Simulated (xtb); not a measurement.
# B2HCl2F (SMILES FBB(Cl)Cl) at 3 levels

We compute a comparison of 3 runs (GFN2-xTB, GFN0-xTB, GFN1-xTB) of B2HCl2F. 

The results are computed with xtb 6.7.1.

**1. Starting point**

B2HCl2F: 6 atoms, total charge 0, spin state singlet. As SMILES, `FBB(Cl)Cl`. The B3–Cl4 distance was set to 3.103 Å, away from the relaxed value. At this shape the atoms don't form one bonded unit as the SMILES string has it.

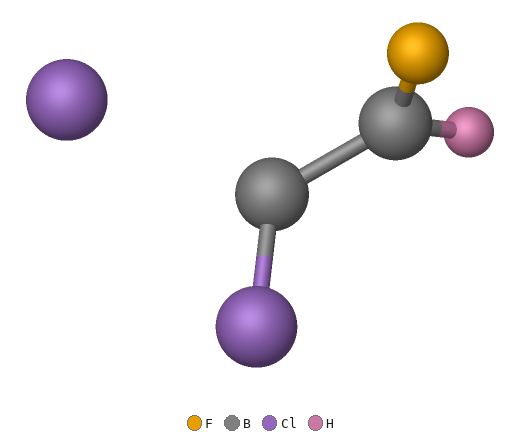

The structure, seen from a chosen angle (fluorine amber, boron grey, chlorine purple, hydrogen pink).

**2. Energy and forces at GFN2-xTB (run 1)**

File .CHRG:

```
0
```

File .UHF:

```
0
```

File input.xyz:

```xyz
6

F     -0.922742     2.711780     0.105431
B     -1.372482     1.487790    -0.055349
B     -0.545802     0.332070    -0.979229
Cl     1.522060    -1.606860     0.283200
Cl    -0.880842     0.107380    -2.655169
H     -2.395352     1.276480     0.495771
```

The run is started by

```console
xtb input.xyz --gfn 2 --json --grad --parallel 1 | tee input.out
```

The program printed:

```text
* xtb version 6.7.1
[...]
          :  # basis functions                  33          :
[...]
          :  # electrons                        28          :
[...]
          :  Hamiltonian                  GFN2-xTB          :
[...]
          :  net charge                          0          :
          :  unpaired electrons                  0          :
[...]
   *** convergence criteria satisfied after 29 iterations ***
[...]
         ::                     SUMMARY                     ::
         :::::::::::::::::::::::::::::::::::::::::::::::::::::
         :: total energy             -16.776789476993 Eh    ::
         :: gradient norm              0.068890670237 Eh/a0 ::
         :: HOMO-LUMO gap              0.639076809018 eV    ::
         ::.................................................::
         :: SCC energy               -16.816440053411 Eh    ::
         :: -> isotropic ES            0.062448160035 Eh    ::
         :: -> anisotropic ES          0.000518827356 Eh    ::
         :: -> anisotropic XC         -0.007733610867 Eh    ::
         :: -> dispersion             -0.003131220116 Eh    ::
         :: repulsion energy           0.039650576418 Eh    ::
         :: add. restraining           0.000000000000 Eh    ::
         :: total charge               0.000000000007 e     ::
         :::::::::::::::::::::::::::::::::::::::::::::::::::::
[...]
        14        2.0000           -0.3872360             -10.5372 (HOMO)
        15        0.0000           -0.3637503              -9.8982 (LUMO)
[...]
     #   Z          covCN         q      C6AA      α(0)
     1   9 F        0.722    -0.205    11.292     3.968
     2   5 B        2.608     0.313    17.271     7.044
     3   5 B        1.773     0.298    35.342    12.526
     4  17 Cl       0.000    -0.376   104.108    15.528
     5  17 Cl       0.825    -0.010    99.418    15.253
     6   1 H        0.935    -0.020     3.432     2.897
[...]
     #   Z sym  total        # sym  WBO       # sym  WBO       # sym  WBO
 ---------------------------------------------------------------------------
     1   9 F    1.267 --     2 B    1.191
     2   5 B    3.255 --     1 F    1.191     3 B    1.010     6 H    0.939
     3   5 B    3.142 --     5 Cl   1.442     2 B    1.010     4 Cl   0.634
     4  17 Cl   0.867 --     3 B    0.634     5 Cl   0.114
     5  17 Cl   1.595 --     3 B    1.442     4 Cl   0.114
     6   1 H    1.000 --     2 B    0.939
 ---------------------------------------------------------------------------
[...]
molecular dipole:
                 x           y           z       tot (Debye)
 q only:       -1.737       1.110      -0.795
   full:       -1.515       0.886      -1.103       5.268
molecular quadrupole (traceless):
[...]
          | TOTAL ENERGY              -16.776789476993 Eh   |
          | GRADIENT NORM               0.068890670237 Eh/α |
          | HOMO-LUMO GAP               0.639076809018 eV   |
           -------------------------------------------------
[...]
```

Standard error:

```text
normal termination of xtb
```

It took 0.042 s on 1 thread of Intel Xeon Platinum 8488C (Sapphire Rapids), shared host.

**3. Energy and gradient at GFN0-xTB (run 2)**

File detailed.inp:

```
$chrg 0
$spin 0
$end
```

File mol.xyz:

```xyz
6

F     -0.92274200     2.71178000     0.10543100
B     -1.37248200     1.48779000    -0.05534900
B     -0.54580200     0.33207000    -0.97922900
Cl     1.52206000    -1.60686000     0.28320000
Cl    -0.88084200     0.10738000    -2.65516900
H     -2.39535200     1.27648000     0.49577100
```

The run is started by

```console
xtb mol.xyz -I detailed.inp --json --gfn 0 --grad | tee xtb.out
```

The program printed:

```text
* xtb version 6.7.1
[...]
          :  # basis functions                  34          :
[...]
          :  # electrons                        28          :
[...]
 Zeroth order Hamiltonian       ...        0 min,  0.000 sec ( 15.941%)
[...]
         ::                     SUMMARY                     ::
         :::::::::::::::::::::::::::::::::::::::::::::::::::::
         :: total energy             -15.695097073862 Eh    ::
         :: gradient norm              0.085598592432 Eh/a0 ::
         :: HOMO-LUMO gap              2.825060260478 eV    ::
         ::.................................................::
         :: H0 energy                -15.697441957311 Eh    ::
         :: repulsion energy           0.063599475551 Eh    ::
         :: electrostat energy        -0.050862651608 Eh    ::
         :: -> Gsolv                   0.000000000000 Eh    ::
         ::    -> Gsasa                0.000000000000 Eh    ::
         ::    -> Gshift               0.000000000000 Eh    ::
         :: dispersion energy         -0.001489576414 Eh    ::
         :: short-range corr.         -0.008902364080 Eh    ::
         :: add. restraining           0.000000000000 Eh    ::
         :: total charge              -0.000000000000 e     ::
         :::::::::::::::::::::::::::::::::::::::::::::::::::::
[...]
        14        2.0000           -0.4119677             -11.2102 (HOMO)
        15                         -0.3081486              -8.3852 (LUMO)
[...]
     #   Z          covCN         q      C6AA      α(0)
     1   9 F        0.722    -0.160    10.889     3.802
     2   5 B        2.608     0.075    35.044     9.746
     3   5 B        1.773     0.229    47.136    13.606
     4  17 Cl       0.000    -0.262   100.471    15.255
     5  17 Cl       0.825    -0.061    99.059    15.214
     6   1 H        0.935     0.180     1.206     1.717
[...]
     #   Z sym  total        # sym  WBO       # sym  WBO       # sym  WBO
 ---------------------------------------------------------------------------
     1   9 F    1.106 --     2 B    1.044
     2   5 B    2.878 --     1 F    1.044     3 B    0.890     6 H    0.889
     3   5 B    2.242 --     5 Cl   1.272     2 B    0.890
     4  17 Cl   0.033
     5  17 Cl   1.342 --     3 B    1.272
     6   1 H    0.927 --     2 B    0.889
 ---------------------------------------------------------------------------
[...]
          | TOTAL ENERGY              -15.695097073862 Eh   |
          | GRADIENT NORM               0.085598592432 Eh/α |
          | HOMO-LUMO GAP               2.825060260478 eV   |
           -------------------------------------------------
[...]
```

Standard error:

```text
normal termination of xtb
```

It took 0.034 s on 1 thread of Intel Xeon Platinum 8488C (Sapphire Rapids), shared host.

**4. Energy and forces at GFN1-xTB (run 3)**

File in.coord:

```
$coord angs
    -0.9227420     2.7117800     0.1054310  F
    -1.3724820     1.4877900    -0.0553490  B
    -0.5458020     0.3320700    -0.9792290  B
     1.5220600    -1.6068600     0.2832000  Cl
    -0.8808420     0.1073800    -2.6551690  Cl
    -2.3953520     1.2764800     0.4957710  H
$end
```

The run is started by

```console
xtb in.coord --gfn 1 --grad | tee out.txt
```

The program printed:

```text
* xtb version 6.7.1
[...]
          :  # basis functions                  34          :
[...]
          :  # electrons                        28          :
[...]
          :  Hamiltonian                  GFN1-xTB          :
[...]
          :  net charge                          0          :
          :  unpaired electrons                  0          :
[...]
   *** convergence criteria satisfied after 12 iterations ***
[...]
         ::                     SUMMARY                     ::
         :::::::::::::::::::::::::::::::::::::::::::::::::::::
         :: total energy             -16.956732924655 Eh    ::
         :: gradient norm              0.053203024433 Eh/a0 ::
         :: HOMO-LUMO gap              0.882463360481 eV    ::
         ::.................................................::
         :: SCC energy               -17.014103986691 Eh    ::
         :: -> electrostatic           0.051963465423 Eh    ::
         :: repulsion energy           0.059365593547 Eh    ::
         :: dispersion energy         -0.001994531511 Eh    ::
         :: halogen bond corr.         0.000000000000 Eh    ::
         :: add. restraining           0.000000000000 Eh    ::
         :: total charge               0.000000000001 e     ::
         :::::::::::::::::::::::::::::::::::::::::::::::::::::
[...]
        14        2.0000           -0.4264847             -11.6052 (HOMO)
        15        0.0000           -0.3940547             -10.7228 (LUMO)
[...]
     #   Z sym  total        # sym  WBO       # sym  WBO       # sym  WBO
 ---------------------------------------------------------------------------
     1   9 F    1.222 --     2 B    1.130
     2   5 B    3.129 --     1 F    1.130     3 B    0.935     6 H    0.915
     3   5 B    2.981 --     5 Cl   1.463     2 B    0.935     4 Cl   0.511
     4  17 Cl   0.744 --     3 B    0.511
     5  17 Cl   1.639 --     3 B    1.463
     6   1 H    1.006 --     2 B    0.915
 ---------------------------------------------------------------------------
[...]
          | TOTAL ENERGY              -16.956732924655 Eh   |
          | GRADIENT NORM               0.053203024433 Eh/α |
          | HOMO-LUMO GAP               0.882463360481 eV   |
           -------------------------------------------------
[...]
```

Standard error:

```text
normal termination of xtb
```

Run time: 0.034 s. Hardware: 1 thread of Intel Xeon Platinum 8488C (Sapphire Rapids), shared host.

**5. The series**

```csv
run,level,energy (Eh),dipole moment (D),HOMO energy (eV),LUMO energy (eV),wall time
1,GFN2-xTB,-16.776789,5.27,-10.54,-9.90,0.042 s
2,GFN0-xTB,-15.695097,13.91,-11.21,-8.39,0.034 s
3,GFN1-xTB,-16.956733,8.00,-11.61,-10.72,0.034 s
```

**6. Outcome**

| quantity | value |
| --- | --- |
| run 3: total energy | -16.95673 Eh |
| run 3: dipole moment | 8.00 D |
| run 3: HOMO energy | -11.61 eV |
| run 3: LUMO energy | -10.72 eV |
| run 3: HOMO–LUMO gap | 0.88 eV |
| run 3: dispersion energy | -5.24 kJ/mol |
| run 3: largest force on an atom | 1.682 eV/Å |

The dipole moment runs from 5.27 D (GFN2-xTB) to 13.91 D (GFN0-xTB). The HOMO–LUMO gap runs from 0.64 eV (GFN2-xTB) to 2.83 eV (GFN0-xTB). All runs together took 0.11 s, the longest 0.042 s.
